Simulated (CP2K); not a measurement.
**C4H2 (1,3-butadiyne) at HF/3-21G**

What is the energy change on altering one bond length of C4H2 (1,3-butadiyne) at HF/3-21G? 

The calculation is run with CP2K 2026.2.

4 further runs of the same task are left out: 1 that didn't finish, 3 set aside as unsound or not needed.

## Step 1: The structure to begin with

C4H2: 6 atoms, total charge 0, spin state singlet. As SMILES, `C#CC#C`. The shape is that of a PBE0-D4/def2-TZVP optimisation.

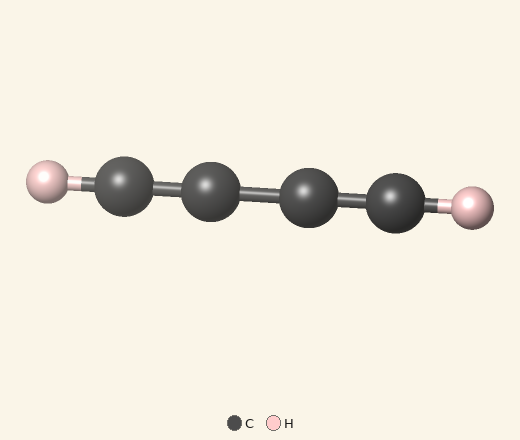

Viewed from a chosen angle; carbon dark grey, hydrogen pink.

## Step 2: The energy at HF/3-21G

File molecule.xyz:

```xyz
6

C      1.419140    -1.102190     0.574700
C      0.512970    -0.398530     0.207720
C     -0.513080     0.398350    -0.207780
C     -1.419150     1.102170    -0.574710
H      2.219890    -1.723930     0.898960
H     -2.219770     1.724120    -0.898890
```

File molecule.inp:

```
&FORCE_EVAL
    METHOD Quickstep
    &DFT
        BASIS_SET_FILE_NAME ./3_21g.basis
        POTENTIAL_FILE_NAME POTENTIAL
        CHARGE 0
        MULTIPLICITY 1
        &QS
            METHOD GAPW
            EPS_DEFAULT 1.0E-10
        &END QS
        &MGRID
            CUTOFF 280
            REL_CUTOFF 50
            NGRIDS 4
        &END MGRID
        &POISSON
            PERIODIC NONE
            POISSON_SOLVER MULTIPOLE
        &END POISSON
        &SCF
            SCF_GUESS ATOMIC
            EPS_SCF 1.0E-06
            MAX_SCF 50
            &OT ON
                MINIMIZER DIIS
                PRECONDITIONER FULL_SINGLE_INVERSE
            &END OT
            &OUTER_SCF
                EPS_SCF 1.0E-06
                MAX_SCF 8
            &END OUTER_SCF
        &END SCF
        &XC
            &XC_FUNCTIONAL NONE
            &END XC_FUNCTIONAL
            &HF
                FRACTION 1
                &SCREENING
                    EPS_SCHWARZ 1.0E-10
                    SCREEN_ON_INITIAL_P F
                &END SCREENING
                &INTERACTION_POTENTIAL
                    POTENTIAL_TYPE COULOMB
                &END INTERACTION_POTENTIAL
                &MEMORY
                    MAX_MEMORY 1050
                &END MEMORY
            &END HF
        &END XC
        &PRINT
            &MOMENTS
                PERIODIC F
                REFERENCE COM
                MAX_MOMENT 1
            &END MOMENTS
            &MO_CUBES
                NLUMO 3
                NHOMO -1
                WRITE_CUBE F
            &END MO_CUBES
            &LOWDIN ON
            &END LOWDIN
            &HIRSHFELD OFF
            &END HIRSHFELD
        &END PRINT
    &END DFT
    &SUBSYS
        &CELL
            ABC [angstrom] 11.4 10.4 8.8
            PERIODIC NONE
        &END CELL
        &TOPOLOGY
            COORD_FILE_NAME molecule.xyz
            COORD_FILE_FORMAT XYZ
            &CENTER_COORDINATES
            &END CENTER_COORDINATES
        &END TOPOLOGY
        &KIND C
            BASIS_SET 3-21G
            POTENTIAL ALL
            LEBEDEV_GRID 194
            RADIAL_GRID 100
        &END KIND
        &KIND H
            BASIS_SET 3-21G
            POTENTIAL ALL
            LEBEDEV_GRID 194
            RADIAL_GRID 100
        &END KIND
    &END SUBSYS
&END FORCE_EVAL

&GLOBAL
    PROJECT molecule
    RUN_TYPE ENERGY
    PRINT_LEVEL MEDIUM
&END GLOBAL
```

On the command line:

```console
OMP_NUM_THREADS=1 cp2k.psmp -i molecule.inp -o molecule.out
```

The program printed:

```text
CP2K| version string:                                       CP2K version 2026.2
[...]
 GLOBAL| Method name                                                        CP2K
[...]
 GLOBAL| Run type                                                         ENERGY
[...]
 DFT| Spin restricted Kohn-Sham (RKS) calculation                            RKS
 DFT| Multiplicity                                                             1
[...]
 DFT| Charge                                                                   0
[...]
 QS| Method:                                                                GAPW
[...]
 QS| Density cutoff [a.u.]:                                                140.0
[...]
 QS| Relative density cutoff [a.u.]:                                        25.0
[...]
                             - Atoms:                                          6
[...]
                             - Spherical basis functions:                     40
[...]
 Number of electrons:                                                         26
[...]
     1 OT DIIS     0.80E-01    0.4     0.69011717      -145.9966879970 -1.46E+02
[...]
    43 OT DIIS     0.80E-01    0.2     0.00000088      -151.6552826327 -1.74E-11
  *** SCF run converged in    43 steps ***
[...]
  Overlap energy of the core charge distribution:               0.00013062812624
  Self energy of the core charge distribution:               -119.27193439394364
  Core Hamiltonian energy:                                    -28.14899282904402
  Hartree energy:                                              49.46544085405898
  Exchange-correlation energy:                                  0.00000000000000
  Hartree-Fock Exchange energy:                               -21.19078839365906
[...]
                     Mulliken Population Analysis
 #  Atom  Element  Kind  Atomic population                           Net charge
       1     C        1          6.142058                             -0.142058
       2     C        1          6.245098                             -0.245098
       3     C        1          6.245095                             -0.245095
       4     C        1          6.142051                             -0.142051
       5     H        2          0.612849                              0.387151
       6     H        2          0.612848                              0.387152
 # Total charge                             26.000000                 -0.000000
[...]
  Dipole moment [Debye]
    X=  0.1472173E-03 Y=  0.2529874E-03 Z=  0.9161480E-04  Total=      0.0003067
[...]
 HOMO - LUMO gap [eV] :   13.532988
 ENERGY| Total FORCE_EVAL ( QS ) energy [hartree]           -151.655282632715370
[...]
```

Run time: 24 s. Hardware: 1 thread of Arm Neoverse V1, shared host; peak memory 0.53 GiB.

## Step 3: The distorted shape

File job.inp:

```
&GLOBAL
 PROJECT_NAME job
 RUN_TYPE ENERGY
 PRINT_LEVEL MEDIUM
&END

&FORCE_EVAL
 METHOD Quickstep
 &DFT
  BASIS_SET_FILE_NAME ./3_21g.basis
  POTENTIAL_FILE_NAME POTENTIAL
  &QS
   METHOD GAPW
   EPS_DEFAULT 1.0E-10
  &END
  # real-space grids
  &MGRID
   CUTOFF 280
   REL_CUTOFF 50
   NGRIDS 4
  &END
  &POISSON
   PERIODIC NONE
   POISSON_SOLVER MULTIPOLE
  &END
  &SCF
   SCF_GUESS ATOMIC
   EPS_SCF 1.0E-07
   MAX_SCF 80
   ADDED_MOS 10
   &DIAGONALIZATION
    ALGORITHM STANDARD
   &END
   &MIXING
    METHOD DIRECT_P_MIXING
    ALPHA 0.4
   &END
  &END
  # functional
  &XC
   &XC_FUNCTIONAL NONE
   &END
   &HF
    FRACTION 1
    &SCREENING
     EPS_SCHWARZ 1.0E-10
    &END
    &MEMORY
     MAX_MEMORY 1050
    &END
   &END
  &END
  # extra output
  &PRINT
   &MOMENTS
    PERIODIC F
    REFERENCE COM
    MAX_MOMENT 1
   &END
   &MO ON
    ENERGIES T
    OCCUPATION_NUMBERS T
    NDIGITS 6
    &EACH
     QS_SCF 0
    &END
    ADD_LAST NUMERIC
   &END
   &LOWDIN ON
   &END
   &HIRSHFELD OFF
   &END
  &END
 &END
 # atoms, cell and kinds
 &SUBSYS
  # vacuum box
  &CELL
   ABC 11.7 10.7 8.9
   PERIODIC NONE
  &END
  &COORD
   C      7.422998     4.128174     5.086994
   C      6.516828     4.831834     4.720014
   C      5.182942     5.867796     4.179856
   C      4.276872     6.571616     3.812926
   H      8.223748     3.506434     5.411254
   H      3.476252     7.193566     3.488746
  &END
  &KIND C
   BASIS_SET 3-21G
   POTENTIAL ALL
   LEBEDEV_GRID 194
   RADIAL_GRID 100
  &END
  &KIND H
   BASIS_SET 3-21G
   POTENTIAL ALL
   LEBEDEV_GRID 194
   RADIAL_GRID 100
  &END
 &END
&END
```

On the command line:

```console
OMP_NUM_THREADS=1 cp2k.psmp job.inp > job.out
```

The program printed:

```text
CP2K| version string:                                       CP2K version 2026.2
[...]
 GLOBAL| Method name                                                        CP2K
[...]
 GLOBAL| Run type                                                         ENERGY
[...]
 DFT| Spin restricted Kohn-Sham (RKS) calculation                            RKS
 DFT| Multiplicity                                                             1
[...]
 DFT| Charge                                                                   0
[...]
 QS| Method:                                                                GAPW
[...]
 QS| Density cutoff [a.u.]:                                                140.0
[...]
 QS| Relative density cutoff [a.u.]:                                        25.0
[...]
                             - Atoms:                                          6
[...]
                             - Spherical basis functions:                     40
[...]
 Number of electrons:                                                         26
[...]
     1 P_Mix/Diag. 0.40E+00    0.4     0.76727036      -152.4279913884 -1.52E+02
[...]
    16 DIIS/Diag.  0.67E-07    0.2     0.00000001      -151.5794037317 -8.53E-14
  *** SCF run converged in    16 steps ***
[...]
  Overlap energy of the core charge distribution:               0.00012819437582
  Self energy of the core charge distribution:               -119.27193439394364
  Core Hamiltonian energy:                                    -28.61838612908016
  Hartree energy:                                              49.91789371088031
  Exchange-correlation energy:                                  0.00000000000000
  Hartree-Fock Exchange energy:                               -21.01487521017480
[...]
                     Mulliken Population Analysis
 #  Atom  Element  Kind  Atomic population                           Net charge
       1     C        1          6.321436                             -0.321436
       2     C        1          6.045153                             -0.045153
       3     C        1          6.045155                             -0.045155
       4     C        1          6.321433                             -0.321433
       5     H        2          0.633412                              0.366588
       6     H        2          0.633411                              0.366589
 # Total charge                             26.000000                  0.000000
[...]
  Dipole moment [Debye]
    X=  0.1632267E-03 Y=  0.2600291E-03 Z=  0.9983447E-04  Total=      0.0003228
 ENERGY| Total FORCE_EVAL ( QS ) energy [hartree]           -151.579403731663348
[...]
```

Run time: 4.8 s. Hardware: 1 thread of Arm Neoverse V1, shared host; peak memory 0.53 GiB.

## Step 4: Outcome

At HF/3-21G:

```
                                                         quantity          value
                                        first shape: total energy  -151.65528 Eh
                                       first shape: dipole moment         0.00 D
                                         first shape: HOMO energy      -10.00 eV
                                         first shape: LUMO energy        3.53 eV
                                       first shape: HOMO–LUMO gap       13.53 eV
                                    distorted shape: total energy  -151.57940 Eh
                                   distorted shape: dipole moment         0.00 D
                                     distorted shape: HOMO energy      -10.92 eV
                                     distorted shape: LUMO energy        4.10 eV
                                   distorted shape: HOMO–LUMO gap       15.02 eV
energy change with the C2–C3 bond stretched from 1.364 to 1.773 Å       2.065 eV
```

What this shows: With the C2–C3 bond stretched from 1.364 to 1.773 Å the energy rises by 2.06 eV (199 kJ/mol). The first shape isn't relaxed at this level, so the change isn't measured from a minimum.
